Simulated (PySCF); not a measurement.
# Excited-state calculation of C2H9NOSi

System: C2H9NOSi, SMILES CCO[SiH2]N.
Method: TDA B3LYP/IGLO-II, vertical, IEF-PCM methanol (non-equilibrium linear response), core orbitals frozen in the response (PySCF 2.14.0).

The geometry comes from this level: GFN2-xTB. It belongs to a series of runs on one base structure; here: solvent methanol; B3LYP/IGLO-II; 1 states, TDA; aux def2-qzvpp-jkfit.

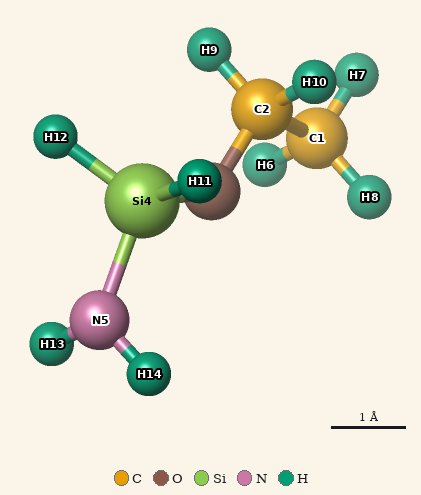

Figure 1. The structure (ball-and-stick view, seen at a tilt; atoms are numbered from 1 in the order of the input). Bond lengths as drawn: C–C 1.52 Å, C–H 1.09 to 1.10 Å, C–O 1.40 Å, H–N 1.01 Å, H–Si 1.46 Å, N–Si 1.72 Å and O–Si 1.63 Å.

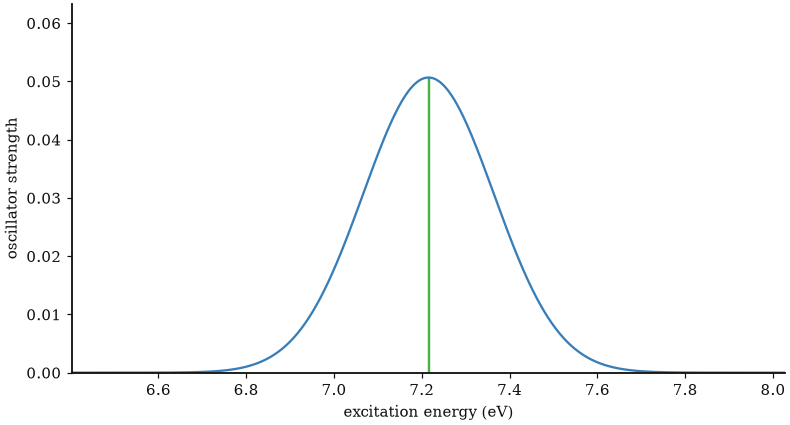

Figure 2. Computed excitations as sticks (degenerate states added up, dark ones marked on the axis), with a Gaussian envelope of 0.35 eV full width at half maximum, scaled to the tallest. Of the 1 states the lowest lies at 7.22 eV (f = 0.051); the strongest line is at 7.22 eV, or 172 nm (f = 0.051).

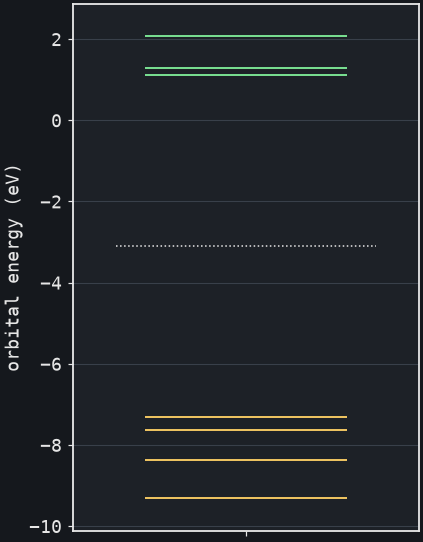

Figure 3. Orbital energies near the frontier; the dotted line parts filled from empty levels, and levels within 0.02 eV of each other stand side by side. Highest filled −7.32 eV, lowest empty 1.12 eV, 8.44 eV apart.

These pictures come from the run below.

## Input file
```
{"job": {"kind": "uv", "xc": "B3LYP", "basis": "IGLO-II", "solvent": "methanol", "nstates": 1, "ntriplets": 0, "tda": true, "scf": {"aux": "def2-qzvpp-jkfit"}}, "charge": 0, "multiplicity": 1}
C     -2.207213     0.719907    -0.138007
C     -1.163892    -0.169255     0.523216
O      0.080732     0.045354    -0.075650
Si     1.520176    -0.639780     0.248052
N      2.698074     0.016789    -0.815017
H     -2.272128     0.489120    -1.198293
H     -3.178749     0.560703     0.321922
H     -1.926454     1.764368    -0.028357
H     -1.444014    -1.225571     0.419014
H     -1.098926     0.054824     1.595934
H      1.948975    -0.324869     1.611277
H      1.474385    -2.081287     0.000641
H      2.622269    -0.197486    -1.796136
H      2.946087     0.986711    -0.705696
```

The first line tells a small driver script what to run in PySCF; the rest is the geometry in Å.

Launch command:
```bash
OMP_NUM_THREADS=1 python <driver script> task.json out
```

## What the program printed
```
final grid: 104896 points
cycle   1  E = -501.1100562944  dE =  4.012e-01  |g| = 8.723e-01  |ddm| = 2.626e+00
cycle   2  E = -500.8843759794  dE =  2.257e-01  |g| = 1.397e+00  |ddm| = 1.660e+00
cycle   3  E = -501.2431836756  dE = -3.588e-01  |g| = 1.349e-01  |ddm| = 1.219e+00
cycle   4  E = -501.2457117902  dE = -2.528e-03  |g| = 6.806e-02  |ddm| = 1.108e-01
cycle   5  E = -501.2465899525  dE = -8.782e-04  |g| = 1.227e-02  |ddm| = 4.104e-02
cycle   6  E = -501.2466154999  dE = -2.555e-05  |g| = 4.574e-03  |ddm| = 8.837e-03
cycle   7  E = -501.2466200237  dE = -4.524e-06  |g| = 3.686e-04  |ddm| = 2.694e-03
cycle   8  E = -501.2466200521  dE = -2.839e-08  |g| = 1.169e-04  |ddm| = 4.369e-04
cycle   9  E = -501.2466200550  dE = -2.949e-09  |g| = 3.041e-05  |ddm| = 1.174e-04
cycle  10  E = -501.2466200552  dE = -1.528e-10  |g| = 9.172e-06  |ddm| = 2.230e-05
converged SCF energy = -501.2466200552

Static polarisability (au): isotropic 72.700, principal 69.839 70.899 77.361

Singlet excitations
state   eV       nm        f      main configurations
  1   7.2152    171.8   0.05066   H->L 0.97
```

## Summary

```tsv
quantity	value
outcome	converged
total energy	−501.246620 hartree
HOMO	−7.32 eV
LUMO	1.12 eV
dipole moment	1.34 D
mean polarisability	72.70 a.u.
lowest excitation	7.22 eV
hardware	1 CPU thread, shared host
wall time	32 s
peak memory	0.79 GiB
```

## Notes

Settings noted for this run: solvent methanol; B3LYP/IGLO-II; 1 states, TDA; aux def2-qzvpp-jkfit.

Hardware: one thread of Intel Xeon at 2.5 GHz. The machine was shared with other jobs.
